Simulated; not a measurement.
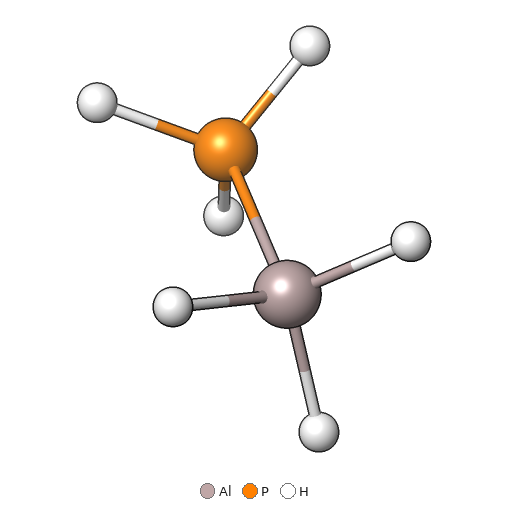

The structure as it stands in the input.

Input file:

```yaml
crystal:
  periodic: [false, false, false]
  atoms:
    - {symbol: Al, position_ang: [-0.333500, 0.089800, -1.037600]}
    - {symbol: P, position_ang: [0.378700, -0.155900, 1.085600]}
    - {symbol: H, position_ang: [0.407700, -0.809100, -2.053200]}
    - {symbol: H, position_ang: [-1.857900, -0.233500, -1.117500]}
    - {symbol: H, position_ang: [-0.184700, 1.652400, -1.499600]}
    - {symbol: H, position_ang: [0.867200, 1.089100, 1.577800]}
    - {symbol: H, position_ang: [1.447100, -1.102000, 1.091700]}
    - {symbol: H, position_ang: [-0.632500, -0.587900, 1.896900]}
basis:
  gaussian: {orbitals: def2-SVP}
hamiltonian: {xc: pbe, dispersion: d4}
relax: {f_tol: 0.03, max_steps: 200}
```

It was started with:

```sh
dft run in.yaml --threads 4 --pin off --events-out ev --progress --plain --max-ram 10444MiB
```

What the program printed (its end):

```
mean field -15969.01874599 eV, -586.8506147253 hartree, gradient 1.9e-5 eV, S^2 0.000000; 1 other end points of the search recorded, 0 dependent functions left out
the calculation of the forces begins
reference -15969.01878556 eV, -586.8506161796 hartree; 17, 17 occupied and 49, 49 virtual orbitals, 748 factors
Total energy: -15969.14756648 eV, -586.8553487911 hartree
Atom 0 at    -0.477449     0.168741    -1.369850 Å, force    -0.001548     0.000758    -0.004779 eV/Å
Atom 1 at     0.371696    -0.137254     0.994933 Å, force    -0.001690     0.000985     0.000771 eV/Å
Atom 2 at     0.031496    -1.252000    -1.936263 Å, force    -0.002010     0.006076     0.004561 eV/Å
Atom 3 at    -2.034137     0.336868    -0.986490 Å, force     0.007560    -0.001267     0.000459 eV/Å
Atom 4 at     0.383177     1.489650    -1.705900 Å, force    -0.002226    -0.006442     0.003114 eV/Å
Atom 5 at     0.169174     0.907436     1.949959 Å, force    -0.001109     0.001201    -0.000491 eV/Å
Atom 6 at     1.768810    -0.344721     1.217224 Å, force     0.001986     0.000287    -0.002178 eV/Å
Atom 7 at    -0.120667    -1.225820     1.780486 Å, force    -0.000963    -0.001598    -0.001458 eV/Å
Dipole moment:     0.301663    -0.108833     0.840033 e Å
```

Timing: the calculation behind this (8 atoms in its input) took 10 s of wall time on 4 threads of Arm Neoverse V1. The host was shared, and the program was a development build.
